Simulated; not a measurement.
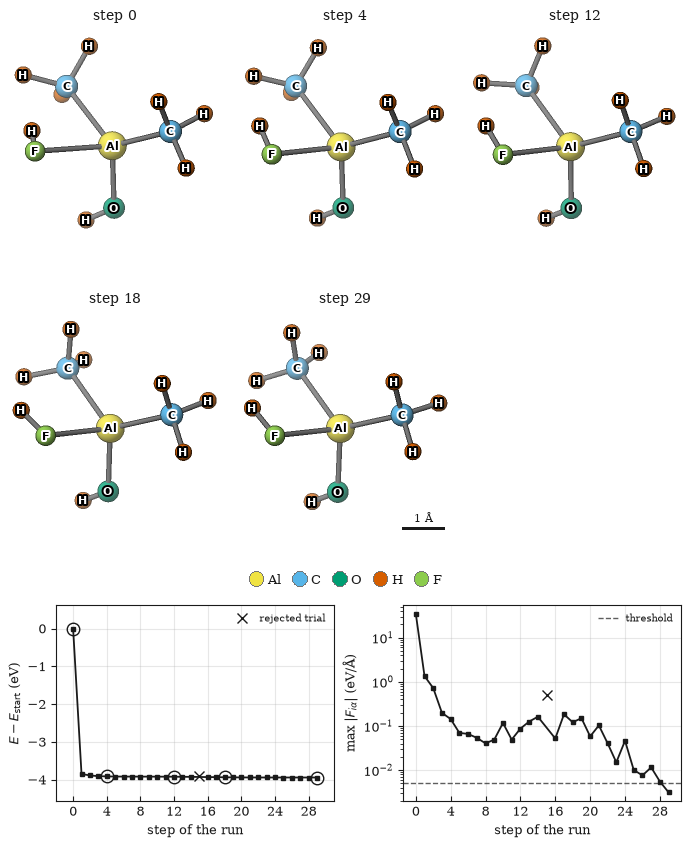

Frames of a relaxation of C2H8AlFO (started from a transition state, displaced along its imaginary mode), marked on the history of the run. Style: ball-and-stick. Shown from a free direction.

These are results of RKS PBE0-D4/def2-TZVP, not measurements. Set-up: force threshold 0.005 eV/Å; at most 200 steps.

Q: What happens along the run?

A: After 28 accepted moves (29 points after the start) the energy has fallen by 3.942 eV. The largest force component goes from 35 to 0.0031 eV/Å. The line search rejected the trial step at point 15 of the run, counted from 0. The largest move after the best rigid fit is that of an H atom, 0.98 Å. Largest moves by element: H 0.98 Å, F 0.35 Å, O 0.20 Å, C 0.11 Å, Al 0.05 Å. Near-neighbour distances that change, for instance: F–H 0.677 → 0.931 Å, Al–F 2.249 → 2.182 Å, C–H 1.139 → 1.097 Å, C–H 1.068 → 1.096 Å. Among the angles between lasting bonds that change: Al–F–H 72.0° → 97.4°, Al–C–H 127.2° → 114.5°, C–Al–F 76.4° → 87.3°. Among other motions, groups turn about Al–C by about 60°. From step 0 to 4: the F atom moves most (0.23 Å), energy −3.912 eV. From step 4 to 12: an H atom moves most (0.27 Å), energy −0.008 eV. From step 12 to 18: an H atom moves most (0.44 Å), energy −0.015 eV. From step 18 to 29: H atoms move most (0.26 Å), energy −0.005 eV.

```
step  E − E(0), eV  largest force component, eV/Å      note
   0        0.0000                        34.9103          
   1       -3.8484                         1.3497          
   2       -3.8864                         0.7218          
   3       -3.9063                         0.1984          
   4       -3.9125                         0.1438          
   5       -3.9160                         0.0699          
   6       -3.9171                         0.0661          
   7       -3.9175                         0.0540          
   8       -3.9182                         0.0405          
   9       -3.9187                         0.0492          
  10       -3.9191                         0.1170          
  11       -3.9200                         0.0493          
  12       -3.9207                         0.0873          
  13       -3.9236                         0.1260          
  14       -3.9243                         0.1621          
  15       -3.9135                         0.5075  rejected
  16       -3.9309                         0.0522          
  17       -3.9319                         0.1841          
  18       -3.9362                         0.1213          
  19       -3.9381                         0.1507          
  20       -3.9398                         0.0581          
  21       -3.9406                         0.1032          
  22       -3.9411                         0.0408          
  23       -3.9414                         0.0151          
  24       -3.9415                         0.0463          
  25       -3.9416                         0.0101          
  26       -3.9416                         0.0076          
  27       -3.9417                         0.0116          
  28       -3.9417                         0.0055          
  29       -3.9417                         0.0031
```

Run time: the PBE0-D4/def2-TZVP run behind this (13 atoms in its input) took 1.8 min of wall time on 8 threads of Intel Xeon at 2.5 GHz. Launch command: `dft run in.yaml --threads 8 --pin off --events-out ev --progress --plain --max-ram 19148MiB`. The host was shared with other jobs. The program was a development build.
